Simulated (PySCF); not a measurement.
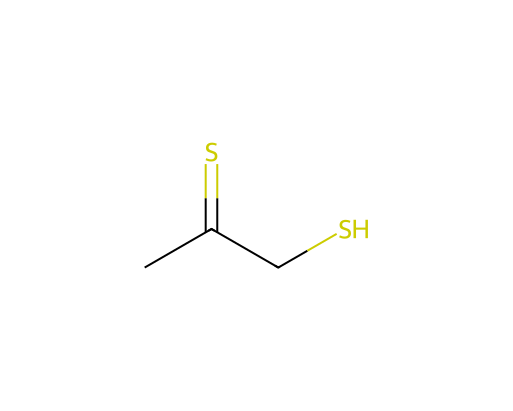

The picture comes from a calculation with PySCF.

Question: Transcribe the drawing into SMILES.

Answer: CC(=S)CS

Question: What is the molecular formula?

Answer: C3H6S2.

Question: An optimisation with PBE0-D3(BJ)/def2-SVP gave a structure of which point group?

Answer: C1. Other conformers may differ.

The PBE0-D3(BJ)/def2-SVP geometry optimisation behind this (11 atoms in its input) took 12 s of wall time on one thread (processor not recorded).
